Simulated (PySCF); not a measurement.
# C4H7F: core binding energies at several levels of theory

Aim: compute the core binding energies of C4H7F (`C/C=C(/C)F`) at several levels, and see how far they spread and what each costs.

Computed with PySCF 2.14.0, with density-fitted response routines of our own, on a single molecule in the gas phase. Atoms are numbered from 0 throughout.

## 1. Starting geometry

12 atoms, charge 0, multiplicity 1; geometry from: GFN2-xTB. The atoms were then displaced at random by about 0.01 Å, so the start is not that level's minimum.

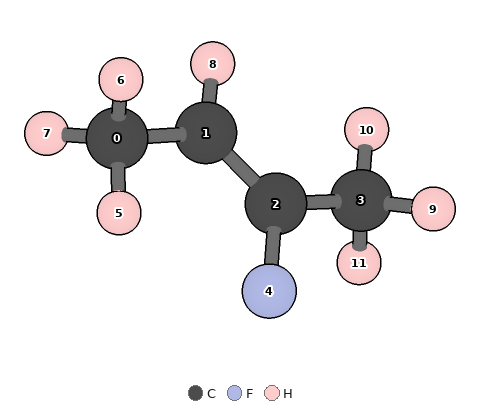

As it starts; carbon dark grey, fluorine light blue, hydrogen pink, atoms numbered; sticks join atoms by distance.

## 2. Relaxing the molecule at PBE0-D3(BJ)/def2-SVP

The job: settings as JSON, then the geometry in Å.

```
{"job": {"xc": "PBE0", "basis": "def2-SVP", "d3": "d3bj", "grid": 1, "shake": 0.01, "kind": "geom"}, "charge": 0, "multiplicity": 1}
C      1.961590     0.100410     0.254340
C      0.547510    -0.418350     0.145590
C     -0.556380     0.308320    -0.058190
C     -1.912510    -0.158170    -0.164390
F     -0.436970     1.655650    -0.186300
H      1.941480     1.211240     0.134710
H      2.381660    -0.132630     1.217910
H      2.587340    -0.308280    -0.527180
H      0.438660    -1.477380     0.263900
H     -2.557900     0.304800     0.622150
H     -2.003040    -1.241950    -0.046070
H     -2.351760     0.128060    -1.121370
```

Run with:

```bash
OMP_NUM_THREADS=1 python probes_run.py task.json out
```

One launch serves the whole session: the jobs run in the order shown.

What it wrote:

```text
step   0  E = -255.99013423  max force = 0.038102
step   1  E = -255.99299387  max force = 0.008140
step   2  E = -255.99347072  max force = 0.003197
step   3  E = -255.99363003  max force = 0.001920
step   4  E = -255.99369020  max force = 0.001781
step   5  E = -255.99376071  max force = 0.000847
step   6  E = -255.99383103  max force = 0.001024
step   7  E = -255.99388481  max force = 0.000816
step   8  E = -255.99391069  max force = 0.000334
step   9  E = -255.99391648  max force = 0.000174
optimisation converged
```

Run time: 32 s. Hardware: 1 thread of Arm Neoverse V1, shared host; peak memory 0.43 GiB.

Relaxation path:

| step | energy from step 0 (eV) | largest force component (eV/Å) |
| --- | --- | --- |
| 0 | 0.0000 | 1.9593 |
| 1 | -0.0778 | 0.4186 |
| 2 | -0.0908 | 0.1644 |
| 3 | -0.0951 | 0.0987 |
| 4 | -0.0968 | 0.0916 |
| 5 | -0.0987 | 0.0436 |
| 6 | -0.1006 | 0.0527 |
| 7 | -0.1021 | 0.0420 |
| 8 | -0.1028 | 0.0172 |
| 9 | -0.1029 | 0.0089 |

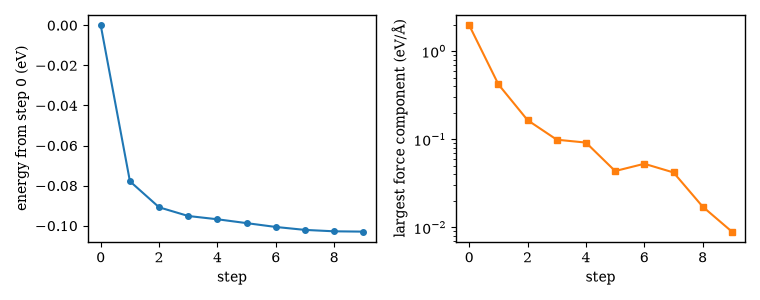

Energy and force, step by step.

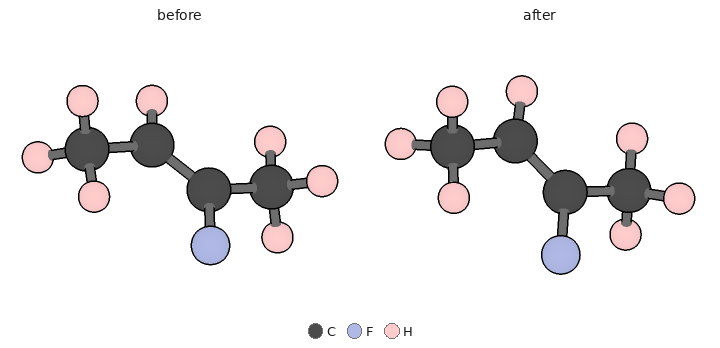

Before and after, at one scale.

Distances of close pairs at the start and the end, largest changes first:

| bond | before (Å) | after (Å) | change (Å) |
| --- | --- | --- | --- |
| C2–C3 | 1.438 | 1.485 | +0.047 |
| C0–H6 | 1.077 | 1.102 | +0.026 |
| C1–H8 | 1.071 | 1.094 | +0.022 |
| C0–H7 | 1.081 | 1.103 | +0.022 |
| C0–H5 | 1.117 | 1.098 | -0.019 |
| C0–C1 | 1.510 | 1.491 | -0.019 |
| C3–H9 | 1.118 | 1.102 | -0.016 |
| C2–F4 | 1.359 | 1.346 | -0.013 |

The end geometry stands in the next job.

| at the end point | value |
| --- | --- |
| rotational constants (GHz, main isotopes) | 9.495, 3.624, 2.712 |
| dipole moment (D) | 1.32 |

## 3. Core holes by ΔSCF: SCAN, X2C

The job: settings as JSON, then the geometry in Å.

```
{"job": {"kind": "xps"}, "charge": 0, "multiplicity": 1}
C      1.943539     0.175709     0.403772
C      0.564974    -0.380764     0.288365
C     -0.498167     0.290808    -0.157542
C     -1.893315    -0.196133    -0.301653
F     -0.367178     1.573030    -0.544979
H      1.968404     1.236575     0.121070
H      2.326019     0.084013     1.433670
H      2.650229    -0.368048    -0.245472
H      0.393887    -1.418897     0.586619
H     -2.582573     0.431817     0.285721
H     -1.983942    -1.235673     0.037455
H     -2.216413    -0.135759    -1.353649
```

With the program's defaults for keys left out, this is: delta-SCF UKS SCAN, pcX-2 on the ionised atom, pcseg-1 elsewhere, spin-free X2C.

What it wrote:

```text
ground state, core basis on atom 0 (C), 136 functions
  cycle   1  E = -256.39971205  |g| = 5.53e-01
  cycle   2  E = -256.33312073  |g| = 7.67e-01
  cycle   3  E = -256.46339402  |g| = 1.52e-01
  cycle   4  E = -256.46918362  |g| = 4.63e-02
  cycle   5  E = -256.46965068  |g| = 2.21e-02
  cycle   6  E = -256.46974412  |g| = 5.48e-03
  cycle   7  E = -256.46974971  |g| = 9.99e-04
  cycle   8  E = -256.46974984  |g| = 5.45e-04
  cycle   9  E = -256.46974957  |g| = 4.17e-05
  E(ground) = -256.47342239 Eh
hole in C 1s of atom 0
  cycle   1  E = -245.22944298  |g| = 1.50e+00
  cycle   2  E = -244.66144803  |g| = 1.74e+00
  cycle   3  E = -245.71130298  |g| = 3.98e-01
  cycle   4  E = -245.73180383  |g| = 3.15e-01
  cycle   5  E = -245.78323913  |g| = 4.95e-02
  cycle   6  E = -245.78397822  |g| = 2.48e-02
  cycle   7  E = -245.78421462  |g| = 9.81e-03
  cycle   8  E = -245.78425067  |g| = 3.80e-03
  cycle   9  E = -245.78426055  |g| = 1.23e-03
  cycle  10  E = -245.78426468  |g| = 6.81e-04
  cycle  11  E = -245.78426666  |g| = 3.58e-04
  E(ion) = -245.78712443 Eh   <S^2> = 0.7683   hole on atom = 1.000   binding energy = 290.789 eV
ground state, core basis on atom 1 (C), 136 functions
  cycle   1  E = -256.47175148  |g| = 5.98e-02
  cycle   2  E = -256.47150705  |g| = 3.89e-02
  cycle   3  E = -256.47149029  |g| = 3.92e-02
  cycle   4  E = -256.47185978  |g| = 8.92e-03
  cycle   5  E = -256.47188140  |g| = 2.66e-04
  cycle   6  E = -256.47188141  |g| = 1.10e-04
  E(ground) = -256.47622253 Eh
hole in C 1s of atom 1
  cycle   1  E = -245.23119734  |g| = 1.51e+00
  cycle   2  E = -244.40243794  |g| = 1.93e+00
  cycle   3  E = -245.70442288  |g| = 5.03e-01
  cycle   4  E = -245.76289731  |g| = 3.52e-01
  cycle   5  E = -245.80353338  |g| = 8.66e-02
  cycle   6  E = -245.80599477  |g| = 3.28e-02
  cycle   7  E = -245.80654522  |g| = 1.01e-02
  cycle   8  E = -245.80662329  |g| = 5.47e-03
  cycle   9  E = -245.80665140  |g| = 2.47e-03
  cycle  10  E = -245.80666632  |g| = 1.04e-03
  cycle  11  E = -245.80666801  |g| = 4.03e-04
  E(ion) = -245.81045941 Eh   <S^2> = 0.7900   hole on atom = 1.000   binding energy = 290.230 eV
ground state, core basis on atom 2 (C), 136 functions
  cycle   1  E = -256.47616096  |g| = 6.08e-02
  cycle   2  E = -256.47581477  |g| = 4.51e-02
  cycle   3  E = -256.47585427  |g| = 4.31e-02
  cycle   4  E = -256.47629247  |g| = 6.63e-03
  cycle   5  E = -256.47630502  |g| = 1.35e-03
  cycle   6  E = -256.47630470  |g| = 3.88e-04
  E(ground) = -256.48055132 Eh
hole in C 1s of atom 2
  cycle   1  E = -245.15550218  |g| = 1.51e+00
  cycle   2  E = -243.92636810  |g| = 2.20e+00
  cycle   3  E = -245.63481108  |g| = 4.61e-01
  cycle   4  E = -245.69970560  |g| = 2.45e-01
  cycle   5  E = -245.72520852  |g| = 6.43e-02
  cycle   6  E = -245.72717176  |g| = 2.50e-02
  cycle   7  E = -245.72748133  |g| = 1.31e-02
  cycle   8  E = -245.72760329  |g| = 6.43e-03
  cycle   9  E = -245.72765623  |g| = 4.37e-03
  cycle  10  E = -245.72770370  |g| = 2.48e-03
  cycle  11  E = -245.72771564  |g| = 1.05e-03
  cycle  12  E = -245.72771648  |g| = 5.11e-04
  cycle  13  E = -245.72771728  |g| = 1.89e-04
  E(ion) = -245.73189666 Eh   <S^2> = 0.8132   hole on atom = 1.000   binding energy = 292.486 eV
ground state, core basis on atom 3 (C), 136 functions
  cycle   1  E = -256.46992317  |g| = 5.80e-02
  cycle   2  E = -256.46979504  |g| = 2.84e-02
  cycle   3  E = -256.46964789  |g| = 3.66e-02
  cycle   4  E = -256.46999363  |g| = 7.48e-03
  cycle   5  E = -256.47000881  |g| = 4.11e-04
  E(ground) = -256.47378598 Eh
hole in C 1s of atom 3
  cycle   1  E = -245.21633880  |g| = 1.50e+00
  cycle   2  E = -244.61669059  |g| = 1.76e+00
  cycle   3  E = -245.68504337  |g| = 4.30e-01
  cycle   4  E = -245.71239741  |g| = 3.32e-01
  cycle   5  E = -245.76763954  |g| = 6.44e-02
  cycle   6  E = -245.76893419  |g| = 3.79e-02
  cycle   7  E = -245.76944065  |g| = 9.13e-03
  cycle   8  E = -245.76947416  |g| = 4.74e-03
  cycle   9  E = -245.76949138  |g| = 1.48e-03
  cycle  10  E = -245.76949967  |g| = 1.15e-03
  cycle  11  E = -245.76950591  |g| = 9.65e-04
  cycle  12  E = -245.76951290  |g| = 7.85e-04
  cycle  13  E = -245.76951983  |g| = 3.60e-04
  E(ion) = -245.77264696 Eh   <S^2> = 0.7706   hole on atom = 1.000   binding energy = 291.193 eV
ground state, core basis on atom 4 (F), 136 functions
  cycle   1  E = -256.51513964  |g| = 1.16e-01
  cycle   2  E = -256.51468950  |g| = 6.16e-02
  cycle   3  E = -256.51428008  |g| = 7.52e-02
  cycle   4  E = -256.51529489  |g| = 1.04e-02
  cycle   5  E = -256.51532358  |g| = 1.65e-03
  cycle   6  E = -256.51532404  |g| = 3.90e-04
  E(ground) = -256.52136405 Eh
hole in F 1s of atom 4
  cycle   1  E = -230.15757798  |g| = 2.58e+00
  cycle   2  E = -229.86278288  |g| = 2.25e+00
  cycle   3  E = -230.83287126  |g| = 6.51e-01
  cycle   4  E = -230.89354285  |g| = 5.46e-01
  cycle   5  E = -231.05330135  |g| = 5.09e-02
  cycle   6  E = -231.05413366  |g| = 3.02e-02
  cycle   7  E = -231.05460938  |g| = 5.65e-03
  cycle   8  E = -231.05462572  |g| = 1.79e-03
  cycle   9  E = -231.05462841  |g| = 9.06e-04
  cycle  10  E = -231.05462981  |g| = 6.78e-04
  cycle  11  E = -231.05463304  |g| = 5.34e-04
  cycle  12  E = -231.05463524  |g| = 2.70e-04
  E(ion) = -231.06672401 Eh   <S^2> = 0.7581   hole on atom = 1.000   binding energy = 692.656 eV
```

Wall time 26 s (1 thread of Arm Neoverse V1, shared host); peak memory 0.5 GiB.

The holes in one table. −ε is the ground-state orbital energy:

| hole | stands for | environment | ΔSCF (eV) | −ε (eV) | ⟨S²⟩ |
| --- | --- | --- | --- | --- | --- |
| C1s on C0 | C0 | allylic methyl carbon | 290.79 | 273.5 | 0.768 |
| C1s on C1 | C1 | alkene CH | 290.23 | 273.5 | 0.790 |
| C1s on C2 | C2 | fully substituted alkene carbon | 292.49 | 275.7 | 0.813 |
| C1s on C3 | C3 | allylic methyl carbon | 291.19 | 273.9 | 0.771 |
| F1s on F4 | F4 | vinylic fluorine | 692.66 | 666.8 | 0.758 |

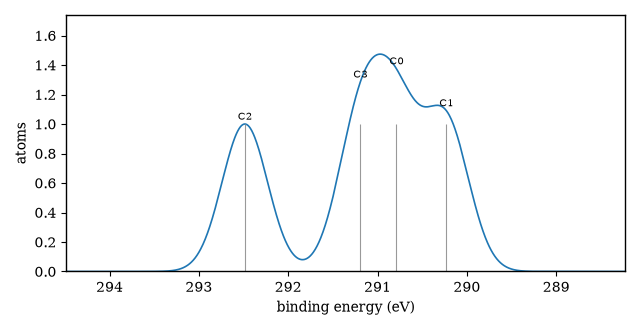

The C1s photoelectron lines, weighted by the number of atoms. Lines are broadened to a width of 0.60 eV (Gaussian).

## 4. Core-electron binding energies: B3LYP, X2C

Same as in step 3 but for these lines:

```diff
@@ -1,2 +1,2 @@
-{"job": {"kind": "xps"}, "charge": 0, "multiplicity": 1}
+{"job": {"kind": "xps", "xc": "B3LYP"}, "charge": 0, "multiplicity": 1}
 C      1.943539     0.175709     0.403772
```

With the program's defaults for keys left out, this is: delta-SCF UKS B3LYP, pcX-2 on the ionised atom, pcseg-1 elsewhere, spin-free X2C.

What it wrote:

```text
ground state, core basis on atom 0 (C), 136 functions
  cycle   1  E = -256.52810444  |g| = 5.07e-01
  cycle   2  E = -256.48372580  |g| = 6.93e-01
  cycle   3  E = -256.58165689  |g| = 9.96e-02
  cycle   4  E = -256.58396056  |g| = 3.60e-02
  cycle   5  E = -256.58425081  |g| = 1.18e-02
  cycle   6  E = -256.58427668  |g| = 3.63e-03
  cycle   7  E = -256.58427996  |g| = 3.94e-04
  E(ground) = -256.58403363 Eh
hole in C 1s of atom 0
  cycle   1  E = -245.34646335  |g| = 1.51e+00
  cycle   2  E = -244.91816567  |g| = 1.66e+00
  cycle   3  E = -245.85372741  |g| = 3.00e-01
  cycle   4  E = -245.87412635  |g| = 1.96e-01
  cycle   5  E = -245.89320533  |g| = 2.66e-02
  cycle   6  E = -245.89350799  |g| = 9.18e-03
  cycle   7  E = -245.89354935  |g| = 3.07e-03
  cycle   8  E = -245.89355378  |g| = 1.56e-03
  cycle   9  E = -245.89355488  |g| = 4.18e-04
  E(ion) = -245.89333340 Eh   <S^2> = 0.7594   hole on atom = 1.000   binding energy = 290.909 eV
ground state, core basis on atom 1 (C), 136 functions
  cycle   1  E = -256.58638213  |g| = 4.27e-02
  cycle   2  E = -256.58634178  |g| = 1.93e-02
  cycle   3  E = -256.58632845  |g| = 2.03e-02
  cycle   4  E = -256.58642678  |g| = 3.78e-03
  cycle   5  E = -256.58643032  |g| = 1.76e-04
  E(ground) = -256.58617340 Eh
hole in C 1s of atom 1
  cycle   1  E = -245.34804362  |g| = 1.52e+00
  cycle   2  E = -244.68073121  |g| = 1.85e+00
  cycle   3  E = -245.85444524  |g| = 3.88e-01
  cycle   4  E = -245.89499536  |g| = 2.39e-01
  cycle   5  E = -245.91417066  |g| = 4.89e-02
  cycle   6  E = -245.91497464  |g| = 1.71e-02
  cycle   7  E = -245.91512454  |g| = 3.87e-03
  cycle   8  E = -245.91514137  |g| = 2.15e-03
  cycle   9  E = -245.91514774  |g| = 9.02e-04
  cycle  10  E = -245.91515033  |g| = 3.21e-04
  E(ion) = -245.91488041 Eh   <S^2> = 0.7682   hole on atom = 1.000   binding energy = 290.381 eV
ground state, core basis on atom 2 (C), 136 functions
  cycle   1  E = -256.59032045  |g| = 4.93e-02
  cycle   2  E = -256.58999990  |g| = 4.76e-02
  cycle   3  E = -256.59039880  |g| = 2.01e-02
  cycle   4  E = -256.59048961  |g| = 5.20e-03
  cycle   5  E = -256.59049554  |g| = 5.15e-04
  cycle   6  E = -256.59049639  |g| = 1.27e-04
  E(ground) = -256.59019251 Eh
hole in C 1s of atom 2
  cycle   1  E = -245.27339424  |g| = 1.52e+00
  cycle   2  E = -244.34690121  |g| = 2.06e+00
  cycle   3  E = -245.77767236  |g| = 3.84e-01
  cycle   4  E = -245.82290694  |g| = 1.94e-01
  cycle   5  E = -245.83676981  |g| = 4.09e-02
  cycle   6  E = -245.83748183  |g| = 1.17e-02
  cycle   7  E = -245.83755373  |g| = 4.96e-03
  cycle   8  E = -245.83758527  |g| = 2.79e-03
  cycle   9  E = -245.83759875  |g| = 1.28e-03
  cycle  10  E = -245.83760450  |g| = 6.01e-04
  cycle  11  E = -245.83760499  |g| = 1.85e-04
  E(ion) = -245.83730656 Eh   <S^2> = 0.7759   hole on atom = 1.000   binding energy = 292.601 eV
ground state, core basis on atom 3 (C), 136 functions
  cycle   1  E = -256.58454925  |g| = 4.37e-02
  cycle   2  E = -256.58452817  |g| = 2.00e-02
  cycle   3  E = -256.58456968  |g| = 1.47e-02
  cycle   4  E = -256.58461398  |g| = 2.38e-03
  cycle   5  E = -256.58461383  |g| = 2.06e-04
  E(ground) = -256.58429678 Eh
hole in C 1s of atom 3
  cycle   1  E = -245.33433700  |g| = 1.51e+00
  cycle   2  E = -244.89783459  |g| = 1.67e+00
  cycle   3  E = -245.83442545  |g| = 3.25e-01
  cycle   4  E = -245.85612053  |g| = 2.24e-01
  cycle   5  E = -245.87957569  |g| = 3.20e-02
  cycle   6  E = -245.87996516  |g| = 1.59e-02
  cycle   7  E = -245.88005940  |g| = 3.50e-03
  cycle   8  E = -245.88006520  |g| = 1.47e-03
  cycle   9  E = -245.88006760  |g| = 3.72e-04
  E(ion) = -245.87973964 Eh   <S^2> = 0.7593   hole on atom = 1.000   binding energy = 291.286 eV
ground state, core basis on atom 4 (F), 136 functions
  cycle   1  E = -256.63547227  |g| = 8.15e-02
  cycle   2  E = -256.63530700  |g| = 4.47e-02
  cycle   3  E = -256.63534847  |g| = 4.05e-02
  cycle   4  E = -256.63559261  |g| = 3.91e-03
  cycle   5  E = -256.63559658  |g| = 1.01e-03
  cycle   6  E = -256.63559701  |g| = 2.04e-04
  E(ground) = -256.63525854 Eh
hole in F 1s of atom 4
  cycle   1  E = -230.28843565  |g| = 2.60e+00
  cycle   2  E = -230.16825191  |g| = 2.18e+00
  cycle   3  E = -231.09064515  |g| = 4.77e-01
  cycle   4  E = -231.10375660  |g| = 4.17e-01
  cycle   5  E = -231.19194633  |g| = 3.03e-02
  cycle   6  E = -231.19223551  |g| = 1.66e-02
  cycle   7  E = -231.19237663  |g| = 1.76e-03
  cycle   8  E = -231.19237750  |g| = 5.85e-04
  cycle   9  E = -231.19237767  |g| = 2.14e-04
  E(ion) = -231.19216512 Eh   <S^2> = 0.7548   hole on atom = 1.000   binding energy = 692.342 eV
```

Run time: 26 s. Hardware: 1 thread of Arm Neoverse V1, shared host; peak memory 0.52 GiB.

Binding energies by hole, beside the orbital energy of the ground state; the difference holds orbital relaxation and, for a density functional, its self-interaction error:

| hole | stands for | environment | ΔSCF (eV) | −ε (eV) | ⟨S²⟩ |
| --- | --- | --- | --- | --- | --- |
| C1s on C0 | C0 | allylic methyl carbon | 290.91 | 276.9 | 0.759 |
| C1s on C1 | C1 | alkene CH | 290.38 | 276.9 | 0.768 |
| C1s on C2 | C2 | fully substituted alkene carbon | 292.60 | 279.0 | 0.776 |
| C1s on C3 | C3 | allylic methyl carbon | 291.29 | 277.2 | 0.759 |
| F1s on F4 | F4 | vinylic fluorine | 692.34 | 672.2 | 0.755 |

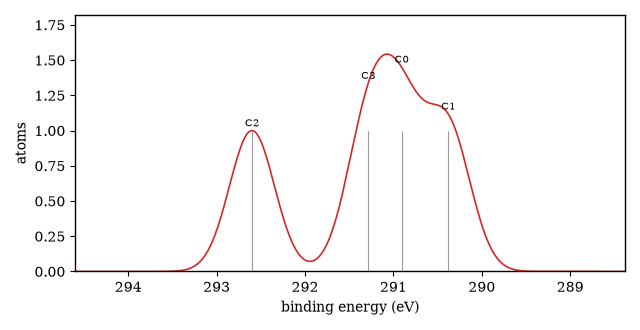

The C1s photoelectron lines, weighted by the number of atoms. Lines are broadened to a width of 0.60 eV (Gaussian).

## 5. X-ray photoelectron lines: PBE0, X2C

Same as in step 4 but for these lines:

```diff
@@ -1,2 +1,2 @@
-{"job": {"kind": "xps", "xc": "B3LYP"}, "charge": 0, "multiplicity": 1}
+{"job": {"kind": "xps", "xc": "PBE0"}, "charge": 0, "multiplicity": 1}
 C      1.943539     0.175709     0.403772
```

Level: delta-SCF UKS PBE0, pcX-2 on the ionised atom, pcseg-1 elsewhere, spin-free X2C.

What it wrote:

```text
ground state, core basis on atom 0 (C), 136 functions
  cycle   1  E = -256.23847488  |g| = 4.61e-01
  cycle   2  E = -256.21202273  |g| = 5.94e-01
  cycle   3  E = -256.28272123  |g| = 8.22e-02
  cycle   4  E = -256.28426099  |g| = 3.08e-02
  cycle   5  E = -256.28447534  |g| = 9.29e-03
  cycle   6  E = -256.28449080  |g| = 3.02e-03
  cycle   7  E = -256.28449272  |g| = 2.76e-04
  E(ground) = -256.28433381 Eh
hole in C 1s of atom 0
  cycle   1  E = -245.06852318  |g| = 1.51e+00
  cycle   2  E = -244.76895431  |g| = 1.54e+00
  cycle   3  E = -245.57965338  |g| = 2.82e-01
  cycle   4  E = -245.60084613  |g| = 1.66e-01
  cycle   5  E = -245.61441741  |g| = 2.26e-02
  cycle   6  E = -245.61464677  |g| = 7.32e-03
  cycle   7  E = -245.61467486  |g| = 2.78e-03
  cycle   8  E = -245.61467971  |g| = 1.58e-03
  cycle   9  E = -245.61468140  |g| = 4.52e-04
  E(ion) = -245.61453310 Eh   <S^2> = 0.7624   hole on atom = 1.000   binding energy = 290.340 eV
ground state, core basis on atom 1 (C), 136 functions
  cycle   1  E = -256.28718206  |g| = 5.87e-02
  cycle   2  E = -256.28717191  |g| = 1.56e-02
  cycle   3  E = -256.28715419  |g| = 1.75e-02
  cycle   4  E = -256.28722550  |g| = 3.30e-03
  cycle   5  E = -256.28722763  |g| = 1.27e-04
  E(ground) = -256.28703351 Eh
hole in C 1s of atom 1
  cycle   1  E = -245.06925658  |g| = 1.52e+00
  cycle   2  E = -244.54566824  |g| = 1.74e+00
  cycle   3  E = -245.58025690  |g| = 3.68e-01
  cycle   4  E = -245.62101269  |g| = 2.02e-01
  cycle   5  E = -245.63498498  |g| = 4.11e-02
  cycle   6  E = -245.63558067  |g| = 1.44e-02
  cycle   7  E = -245.63569830  |g| = 4.08e-03
  cycle   8  E = -245.63572642  |g| = 2.44e-03
  cycle   9  E = -245.63573850  |g| = 1.13e-03
  cycle  10  E = -245.63574232  |g| = 3.59e-04
  E(ion) = -245.63553239 Eh   <S^2> = 0.7757   hole on atom = 1.000   binding energy = 289.842 eV
ground state, core basis on atom 2 (C), 136 functions
  cycle   1  E = -256.29168203  |g| = 6.45e-02
  cycle   2  E = -256.29137023  |g| = 4.74e-02
  cycle   3  E = -256.29167073  |g| = 2.99e-02
  cycle   4  E = -256.29188278  |g| = 4.02e-03
  cycle   5  E = -256.29188445  |g| = 3.29e-04
  E(ground) = -256.29165669 Eh
hole in C 1s of atom 2
  cycle   1  E = -244.99480566  |g| = 1.52e+00
  cycle   2  E = -244.24151245  |g| = 1.93e+00
  cycle   3  E = -245.50142216  |g| = 3.73e-01
  cycle   4  E = -245.54706046  |g| = 1.68e-01
  cycle   5  E = -245.55754384  |g| = 3.52e-02
  cycle   6  E = -245.55813201  |g| = 9.96e-03
  cycle   7  E = -245.55820958  |g| = 5.39e-03
  cycle   8  E = -245.55826667  |g| = 3.44e-03
  cycle   9  E = -245.55829561  |g| = 1.66e-03
  cycle  10  E = -245.55830644  |g| = 6.98e-04
  cycle  11  E = -245.55830688  |g| = 1.93e-04
  E(ion) = -245.55807958 Eh   <S^2> = 0.7894   hole on atom = 1.000   binding energy = 292.076 eV
ground state, core basis on atom 3 (C), 136 functions
  cycle   1  E = -256.28481724  |g| = 5.99e-02
  cycle   2  E = -256.28479613  |g| = 2.12e-02
  cycle   3  E = -256.28481667  |g| = 1.91e-02
  cycle   4  E = -256.28489690  |g| = 3.50e-03
  cycle   5  E = -256.28490004  |g| = 3.64e-04
  E(ground) = -256.28467888 Eh
hole in C 1s of atom 3
  cycle   1  E = -245.05662454  |g| = 1.51e+00
  cycle   2  E = -244.75253218  |g| = 1.54e+00
  cycle   3  E = -245.56138512  |g| = 3.04e-01
  cycle   4  E = -245.58396929  |g| = 1.92e-01
  cycle   5  E = -245.60098207  |g| = 2.64e-02
  cycle   6  E = -245.60125985  |g| = 1.25e-02
  cycle   7  E = -245.60132133  |g| = 3.07e-03
  cycle   8  E = -245.60132666  |g| = 1.56e-03
  cycle   9  E = -245.60132993  |g| = 4.08e-04
  E(ion) = -245.60108799 Eh   <S^2> = 0.7622   hole on atom = 1.000   binding energy = 290.715 eV
ground state, core basis on atom 4 (F), 136 functions
  cycle   1  E = -256.33626837  |g| = 1.09e-01
  cycle   2  E = -256.33614511  |g| = 4.25e-02
  cycle   3  E = -256.33610290  |g| = 4.59e-02
  cycle   4  E = -256.33641564  |g| = 3.50e-03
  cycle   5  E = -256.33641822  |g| = 9.04e-04
  cycle   6  E = -256.33641898  |g| = 2.26e-04
  E(ground) = -256.33620799 Eh
hole in F 1s of atom 4
  cycle   1  E = -230.00720370  |g| = 2.60e+00
  cycle   2  E = -230.00107197  |g| = 2.07e+00
  cycle   3  E = -230.83553160  |g| = 4.25e-01
  cycle   4  E = -230.85008442  |g| = 3.57e-01
  cycle   5  E = -230.91394627  |g| = 2.57e-02
  cycle   6  E = -230.91417796  |g| = 1.25e-02
  cycle   7  E = -230.91425898  |g| = 1.48e-03
  cycle   8  E = -230.91425978  |g| = 5.15e-04
  cycle   9  E = -230.91426018  |g| = 2.10e-04
  E(ion) = -230.91413502 Eh   <S^2> = 0.7554   hole on atom = 1.000   binding energy = 691.770 eV
```

It took 25 s on 1 thread of Arm Neoverse V1, shared host; peak memory 0.51 GiB.

Binding energies by hole, beside the orbital energy of the ground state; the difference holds orbital relaxation and, for a density functional, its self-interaction error:

| hole | stands for | environment | ΔSCF (eV) | −ε (eV) | ⟨S²⟩ |
| --- | --- | --- | --- | --- | --- |
| C1s on C0 | C0 | allylic methyl carbon | 290.34 | 278.2 | 0.762 |
| C1s on C1 | C1 | alkene CH | 289.84 | 278.3 | 0.776 |
| C1s on C2 | C2 | fully substituted alkene carbon | 292.08 | 280.4 | 0.789 |
| C1s on C3 | C3 | allylic methyl carbon | 290.72 | 278.6 | 0.762 |
| F1s on F4 | F4 | vinylic fluorine | 691.77 | 674.7 | 0.755 |

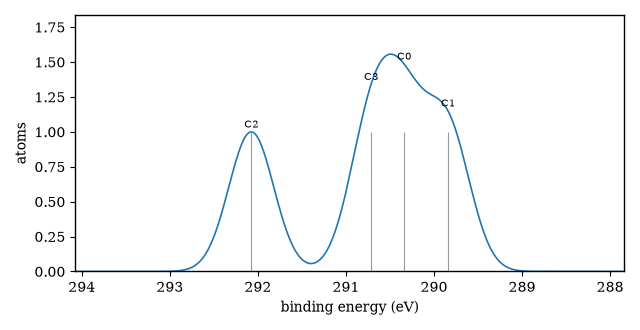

The C1s photoelectron lines, weighted by the number of atoms. Lines are broadened to a width of 0.60 eV (Gaussian).

(Part 1 of 3 ends here.)
